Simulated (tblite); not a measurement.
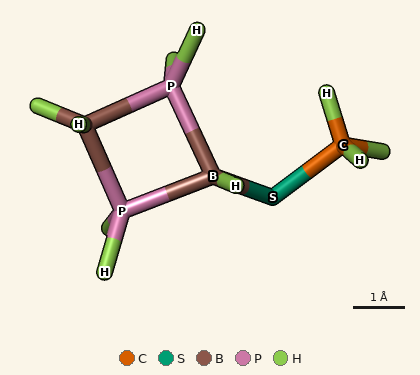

*The structure as given in the input (stick view, seen at a tilt).*

Bond lengths as drawn: B–H 1.18 to 1.19 Å, B–P 1.95 to 1.98 Å, B–S 1.90 Å, C–H 1.08 to 1.09 Å, C–S 1.82 Å and H–P 1.39 Å.

Molecular dynamics, with input and output: CH₁₀B₂P₂S

System: CH₁₀B₂P₂S.
Method: GFN2-xTB Langevin dynamics, gas phase (tblite 0.8.0).

## Input file
```
{"job": {"kind": "md", "xc": "GFN2-xTB", "basis": "xTB", "temperature": 400, "steps": 2000, "every": 50}, "charge": 0, "multiplicity": 1}
C      2.876496    -0.370763    -0.027339
S      1.498003    -1.320449    -0.741036
B      0.089059    -0.555702     0.272384
P     -1.709168    -1.068930    -0.279039
B     -2.314767     0.786220    -0.146022
P     -0.428671     1.283661    -0.255749
H      2.712599     0.690215    -0.208315
H      2.937675    -0.564713     1.039679
H      3.784714    -0.698785    -0.521733
H      0.248233    -0.631609     1.445152
H     -1.698653    -1.570681    -1.570149
H     -2.360812    -2.142103     0.314456
H     -3.010066     1.170944    -1.018147
H     -2.705628     0.987303     0.956961
H     -0.001430     1.595352    -1.537602
H      0.074816     2.418985     0.368905
```

The first line tells a small driver script what to run in tblite; the rest is the geometry in Å.

Command:
```bash
OMP_NUM_THREADS=1 python <driver script> task.json out
```

## Log
```
t/fs     T/K      E/eV
    0.0   325.3   -489.82232
   25.0   293.2   -489.37415
   50.0   259.6   -489.32256
   75.0   264.1   -489.21739
  100.0   212.5   -489.03677
  125.0   320.6   -489.31101
  150.0   340.2   -489.10482
  175.0   248.5   -489.25910
  200.0   275.4   -489.24235
  225.0   270.1   -489.36761
  250.0   351.7   -489.19050
  275.0   329.7   -488.90550
  300.0   433.4   -489.20827
  325.0   514.8   -489.13845
  350.0   399.1   -489.04242
  375.0   459.8   -489.03371
  400.0   438.9   -488.87363
  425.0   431.9   -488.79777
  450.0   541.1   -488.98745
  475.0   485.8   -489.14758
  500.0   415.2   -488.93913
  525.0   403.9   -489.00682
  550.0   612.7   -489.20292
  575.0   499.2   -489.12273
  600.0   354.1   -489.03188
  625.0   444.7   -488.77855
  650.0   422.5   -488.61869
  675.0   431.0   -488.59008
  700.0   691.7   -489.10807
  725.0   606.9   -488.52372
  750.0   414.8   -488.12480
  775.0   605.9   -488.45773
  800.0   558.0   -488.97017
  825.0   470.7   -488.74824
  850.0   520.8   -488.69886
  875.0   677.2   -488.76620
  900.0   602.8   -488.60994
  925.0   496.9   -488.27567
  950.0   586.6   -488.81442
  975.0   652.9   -489.06637
 1000.0   484.5   -488.65151
```

## Trajectory as extended XYZ (Å, eV, eV/Å), 6 of the 41 frames kept, from step=0 to step=40
```
16
Properties=species:S:1:pos:R:3:forces:R:3 step=0 time_fs=0.0 energy=-489.82232 temperature=325.3
C     2.8765   -0.3708   -0.0273   -0.0001  -0.0012  -0.0049
S     1.4980   -1.3204   -0.7410   -0.0060  -0.0018  -0.0017
B     0.0891   -0.5557    0.2724    0.0011   0.0002  -0.0031
P    -1.7092   -1.0689   -0.2790    0.0075   0.0055  -0.0034
B    -2.3148    0.7862   -0.1460   -0.0008  -0.0020   0.0041
P    -0.4287    1.2837   -0.2557   -0.0032   0.0034  -0.0054
H     2.7126    0.6902   -0.2083   -0.0011   0.0054   0.0027
H     2.9377   -0.5647    1.0397   -0.0002  -0.0078   0.0020
H     3.7847   -0.6988   -0.5217   -0.0040   0.0037   0.0023
H     0.2482   -0.6316    1.4452   -0.0028  -0.0018   0.0083
H    -1.6987   -1.5707   -1.5701   -0.0027  -0.0062  -0.0047
H    -2.3608   -2.1421    0.3145    0.0049  -0.0004   0.0021
H    -3.0101    1.1709   -1.0181    0.0016   0.0014  -0.0024
H    -2.7056    0.9873    0.9570    0.0072   0.0011   0.0018
H    -0.0014    1.5954   -1.5376    0.0005  -0.0069  -0.0015
H     0.0748    2.4190    0.3689   -0.0019   0.0074   0.0037
16
Properties=species:S:1:pos:R:3:forces:R:3 step=8 time_fs=200.0 energy=-489.24235 temperature=275.4
C     2.5862    0.2268   -0.9719    1.8053  -0.4629  -1.7455
S     1.6308   -1.2779   -0.7093   -0.4454  -0.0377   0.5562
B     0.1846   -0.5527    0.4033    0.0216   0.0098  -0.7032
P    -1.6452   -1.2549   -0.0493    0.1629   1.2812  -0.5709
B    -2.3739    0.6517    0.0151   -0.6992  -0.1541   0.3927
P    -0.4968    1.2079   -0.1669   -0.0603  -0.8650  -0.4513
H     2.4540    0.4976   -2.0387    0.3592  -0.2736   0.2911
H     2.2324    1.0492   -0.4512   -0.7311   1.2566   1.3852
H     3.6960    0.1284   -0.7596   -1.3124  -0.2797  -0.2161
H     0.4629   -0.5198    1.5485   -0.1924  -0.3006   0.1087
H    -1.8934   -1.9035   -1.2697    0.3920   0.1512   0.2465
H    -2.1542   -2.2424    0.7213   -0.3590  -0.4654   0.5137
H    -3.1084    1.0523   -0.9225    0.7875  -0.5737   1.1004
H    -2.8005    0.7625    1.1898    0.3935   0.1507  -1.1940
H    -0.2285    1.2861   -1.5346   -0.0386   0.1519   0.1767
H     0.2094    2.3258    0.2127   -0.0836   0.4114   0.1099
16
Properties=species:S:1:pos:R:3:forces:R:3 step=16 time_fs=400.0 energy=-488.87363 temperature=438.9
C     2.7625   -0.2835   -0.7177    0.8152  -1.6966   1.3328
S     1.5915   -1.6761   -0.3849   -0.3932   0.5515  -0.2262
B     0.1518   -0.5783    0.1263   -0.9834   0.5904   1.6275
P    -1.8273   -0.8510   -0.0793   -0.2952  -0.3607   1.1745
B    -2.2372    1.0385    0.0318    0.1422   0.7542  -0.2279
P    -0.3701    1.2703   -0.4993   -0.2549  -1.5932   3.6035
H     2.2340    0.4155   -1.2911   -0.3085   0.8930  -1.0570
H     3.0325    0.1862    0.2664    0.1517  -0.6135  -1.0044
H     3.5684   -0.8536   -1.2462   -0.3939   1.2034   0.5730
H     0.1383   -0.4171    1.3938    0.1316  -0.0481  -1.0606
H    -2.3730   -1.3096   -1.2122   -0.1911  -0.5518  -1.1143
H    -2.5452   -1.7734    0.7485    0.4704   0.3762  -0.3140
H    -2.8711    1.5768   -0.8678   -0.0679  -0.6679   0.6926
H    -2.4322    1.4326    1.1551    0.0800  -0.1914  -0.4765
H    -0.3088    1.3972   -1.7559    0.2852   0.5166  -3.6486
H     0.2260    2.4059   -0.1056    0.8118   0.8380   0.1255
16
Properties=species:S:1:pos:R:3:forces:R:3 step=24 time_fs=600.0 energy=-489.03188 temperature=354.1
C     2.7554   -1.5062    0.5209    1.2910   0.5791  -0.5745
S     1.4427   -1.4595   -0.7425   -0.1313   0.1876   0.5608
B     0.1829   -0.4084    0.2106   -1.4993   0.1997   0.1826
P    -1.8463   -0.7461   -0.1720    1.4070  -2.8271   0.7075
B    -2.1525    1.0713   -0.6651   -0.6124   0.4548  -0.4982
P    -0.2827    1.4849   -0.4183    1.2047  -0.2070  -0.7556
H     3.5071   -2.2583    0.3309    0.2001  -0.2678  -1.0479
H     3.3002   -0.5350    0.5330   -0.6387  -0.5385   0.2129
H     2.4463   -1.8372    1.4729   -1.0656   0.3763   1.1184
H     0.1954   -0.4816    1.4099    0.5425   0.2173  -0.3808
H    -1.8368   -1.8360   -1.0861   -0.3999   0.6093   0.1925
H    -2.4445   -1.5501    0.9369    0.3103   1.0030  -1.1038
H    -2.4404    1.1904   -1.8192   -0.1228  -0.0875   0.2320
H    -2.9260    1.5127    0.1071    0.0507   0.4202   0.0330
H     0.4097    1.8866   -1.6755   -0.6653  -0.1953   1.3771
H     0.0573    2.5423    0.4238    0.1291   0.0758  -0.2559
16
Properties=species:S:1:pos:R:3:forces:R:3 step=32 time_fs=800.0 energy=-488.97017 temperature=558.0
C     2.5262   -2.2116    0.6336    0.1058  -0.2329  -1.6177
S     1.7428   -0.8887   -0.4278   -0.9917  -0.6690   0.9916
B    -0.1726   -0.5677    0.2238    1.1547  -0.6313  -0.5012
P    -1.5837   -0.7107   -1.1938   -0.2496   0.5979  -0.8044
B    -2.3614    0.9729   -0.4507    0.2062   0.1957  -0.0406
P    -0.4880    1.3335    0.1982   -1.2586   0.8079   0.1857
H     3.5812   -2.0447    0.3949   -0.2641  -0.3653   0.2759
H     2.3212   -2.1474    1.6523   -0.2132   0.9923   1.6218
H     2.2047   -3.2410    0.4245    0.1027   0.3736  -0.8263
H    -0.6296   -1.1432    1.1772    0.5792   0.1983  -0.3330
H    -1.4283   -0.9493   -2.6429    0.2322   0.3976   1.2874
H    -2.4744   -1.7433   -1.0722   -0.1186  -0.3912   0.2058
H    -2.7811    1.8304   -1.2326    0.2144  -0.8458   0.7765
H    -3.0292    0.5656    0.4914    0.2159   0.4682  -0.6650
H     0.0501    1.8905   -0.9262    0.4959  -0.0681  -0.3522
H    -0.0561    2.4142    1.0495   -0.2112  -0.8278  -0.2042
16
Properties=species:S:1:pos:R:3:forces:R:3 step=40 time_fs=1000.0 energy=-488.65151 temperature=484.5
C     2.6990   -1.1919    1.0307   -1.9649   3.3626   1.6793
S     1.8322   -0.3129   -0.4073   -0.0785  -1.0392   1.5406
B    -0.0632   -0.6394    0.2538    1.6762   1.4188  -2.0275
P    -1.1331   -1.0095   -1.3363   -0.1308  -1.0083  -0.2887
B    -2.5198    0.0037   -0.5663   -1.1130   0.5725  -0.2859
P    -1.1004    0.9819    0.1477    1.6003   2.5537  -0.4982
H     3.4819   -1.7912    0.7974    2.2934  -1.1950  -1.2299
H     3.0319   -0.3569    1.7953   -0.5778  -1.5370  -1.4629
H     1.9621   -1.8188    1.5094   -0.2188   0.0665   0.1345
H    -0.0577   -1.1510    1.2561   -0.3170  -0.9521   0.8259
H    -0.6540   -0.4360   -2.5464   -0.0224  -0.3697   0.6807
H    -1.4606   -2.2794   -1.7706    0.1964  -0.2360  -0.3328
H    -3.2166    0.6324   -1.2910   -0.2859  -0.2720   0.1057
H    -2.9748   -0.5401    0.4002   -0.1508  -0.1299  -0.3451
H    -0.3823    1.9838   -0.8341   -0.9681  -1.3894   1.1703
H    -1.2787    1.9488    1.1178    0.0617   0.1544   0.3340
```

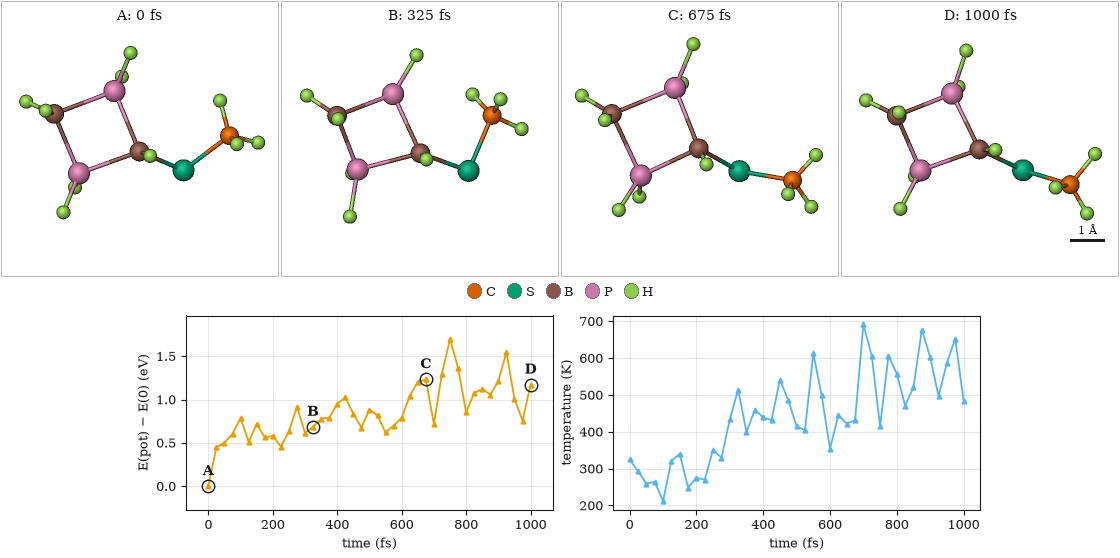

*Frames of the molecular dynamics (ball-and-stick, seen on its broad side) above the curves, on which the letters mark them.*

The trajectory kept here has 41 frames over 1000 fs. The temperature starts at 325 K, ranges from 212 to 692 K and averages 522 K over the second half. The potential energy ends 1.171 eV above its first value. After an unweighted best fit of the last frame on the first, the root-mean-square displacement is 1.02 Å, and H7 has moved furthest (2.47 Å).

## Summary

| quantity | value |
| --- | --- |
| outcome | finished |
| mean temperature over the second half | 522 K |
| trajectory | 41 frames kept, 1000 fs |
| hardware | 1 CPU thread, shared host |
| wall time | 50 s |
| peak memory | 0.19 GiB |
